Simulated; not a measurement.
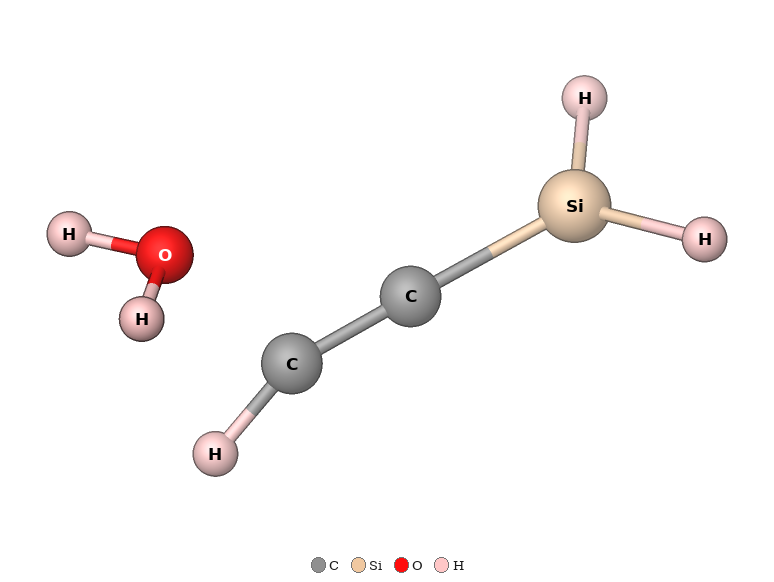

Depth is shown by fading: the farther an atom, the more it takes the colour of the background. Charge +1, singlet. The geometry was computed by an optimisation with PBE-D4/def2-SVP. No frequency run is at hand to confirm it as a minimum.

Q: Which symmetry elements does this geometry have?

A: It has 1 mirror plane, so the point group is Cs. The group has 2 operations. The geometry is achiral, and symmetry allows a dipole moment.

Run time: the run behind this (9 atoms in its input) took 9 s of wall time on 2 threads of Intel Xeon 6975P-C. The host was shared with other jobs. The program was a development build.
